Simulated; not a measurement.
Level of theory: scalar-relativistic Kohn-Sham, r2SCAN, spin-polarised, spherical densities, finite nucleus. Computed with the in-house radial solver. The occupation of the 7p shell is varied from Ts⁺ ([Rn] 5f14 6d10 7s2 7p4 (high spin)) to Ts ([Rn] 5f14 6d10 7s2 7p5 (high spin)), with spherical fractional occupations. Wanted, and plotted below: the total energy less the straight line between the end points, and the eigenvalue of 7p↓ (the dashed line is minus the energy to take the whole electron out).

The curve is convex (below the straight line), with the largest deviation among the points computed, −0.81 eV, at 0.5. The end points differ by 9.16 eV, the energy to take the electron out. The eigenvalue, which is the slope of the energy (Janak's theorem), moves from −12.4 eV at 0 to −5.96 eV at 1; for a straight line it would stay constant, and a parabola would sag by an eighth of this change, scaled to a whole electron, 0.81 eV. Convexity is the mark of the delocalisation error, which puts fractional charges too low; for p, d and f shells the spherical spreading of the fraction adds to it.

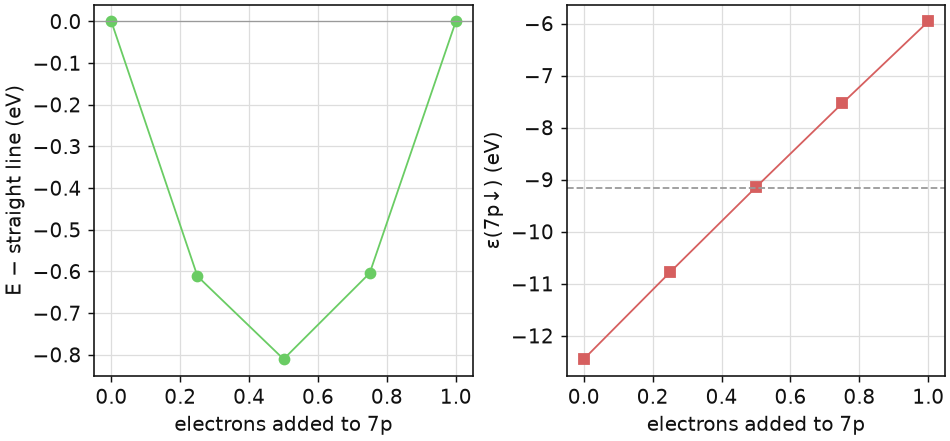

Run times: 5 timed runs behind this took 0.43 s of wall time each, on one thread (processor not recorded).
